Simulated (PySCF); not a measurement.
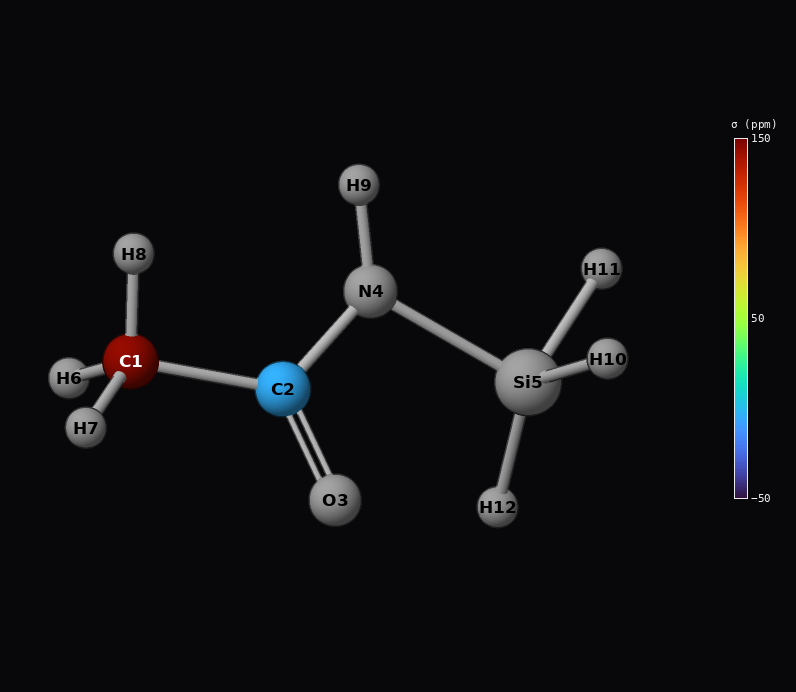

Atoms are coloured by their isotropic NMR shieldings (C only, the others grey). Geometry: a distorted geometry made from a computed GFN2-xTB structure, not a minimum. Method: GIAO PBE0/pcSseg-1 NMR shielding, non-relativistic, gas phase (PySCF 2.14.0).

List the isotropic NMR shieldings of the C atoms.

```csv
atom,σ (ppm)
C1,143.9
C2,−4.4
```

Timing: the PBE0/pcSseg-1 NMR shielding run behind this (12 atoms in its input) took 11 s (wall time) on one thread (processor not recorded).
